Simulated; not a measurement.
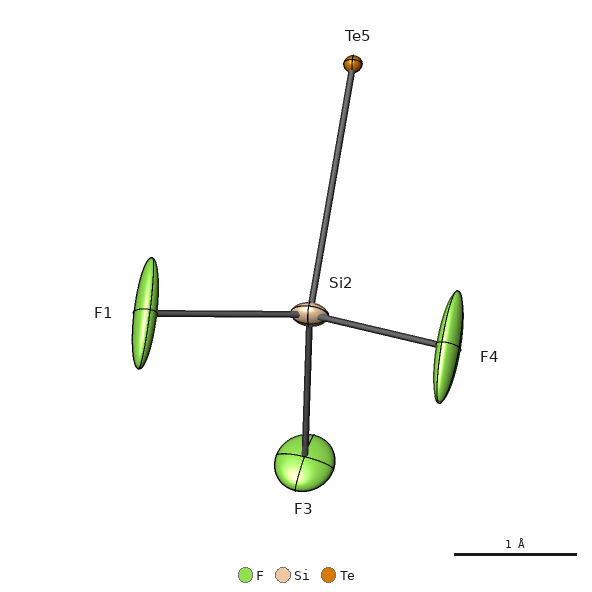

Displacement ellipsoids at the 50 % level, enlarged 1.5 times, from the internal vibrations of the free molecule (harmonic, no overall translation or rotation; no half-axis is drawn under 0.075 Å). The species is neutral and a spin doublet. Vibrations computed with UKS PBE0-D4/def2-TZVP, core potentials on Te. Temperature: 400 K.

List U_eq and the three principal root-mean-square amplitudes for each kind of atom. Atoms whose distances differ by more than 0.02 Å in this geometry are listed apart.

```csv
atom,U_eq (Å²),rms amplitudes (Å)
"F1, F4",0.0157,"0.041, 0.056, 0.206"
Si2,0.0029,"0.040, 0.052, 0.067"
F3,0.0090,"0.042, 0.105, 0.119"
Te5,0.00049,"0.013, 0.024, 0.026"
```

Timing: the PBE0-D4/def2-TZVP vibrational analysis behind this (5 atoms in its input) took 48 s (wall time) on 4 threads of AMD EPYC 9R45. The host was shared with other jobs. The program was a development build.
